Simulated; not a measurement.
linear Ta chain: transmission against energy.

Computed with an electronic-structure code: DFT PBE, plane waves, PAW; transmission of a junction in a chain. Run with stretch of the bond -0.2 Å, cutoff 420 eV, 1×1×5 k-mesh, smearing width 0.05 eV, collinear spin, starting moments 0.49 0.49 0.49 0.49 0.49 0.49 0.49 0.49 0.49 0.49 0.49 0.49 μB. The run is spin-polarised, with a total moment of 8.17 μB a cell (absolute 11.19). The program's warnings: other magnetic order, seeded moment not kept and xc potential rough in thin density. The program calls the step of the lead's Hamiltonian too large. Spin-orbit coupling is left out.

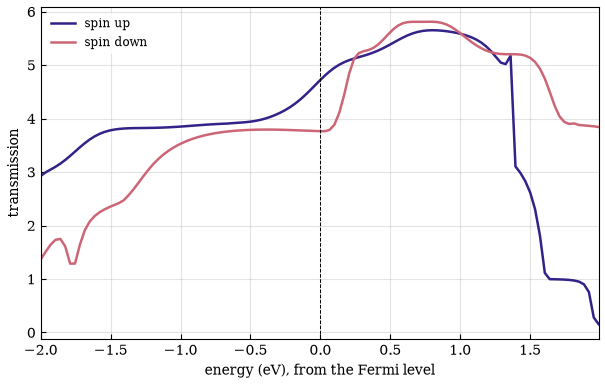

Transmission, plotted against energy.

In doubt: warnings of the run leave room for a lower electronic state, so energies may not be the lowest and differences between runs may mislead.

Q: Read off the main features.

Each channel passes at most one electron wave, so a value between whole numbers means that at least one channel is partly reflected. The transmission at the Fermi level comes to 4.72 (spin up) and 3.76 (spin down).

Cost of the run (SCF, transmission and DOS, PBE, spin-polarised, Ta, 12 atoms, k-mesh 1×1×5, cutoff 420 eV): 2.1 min of wall time on 4 threads of Arm Neoverse V1, shared host.

[Hosts, paths, dates, database ids (printed as entryN), source tags and the programs' standing remarks are cut or masked in the printed files.]
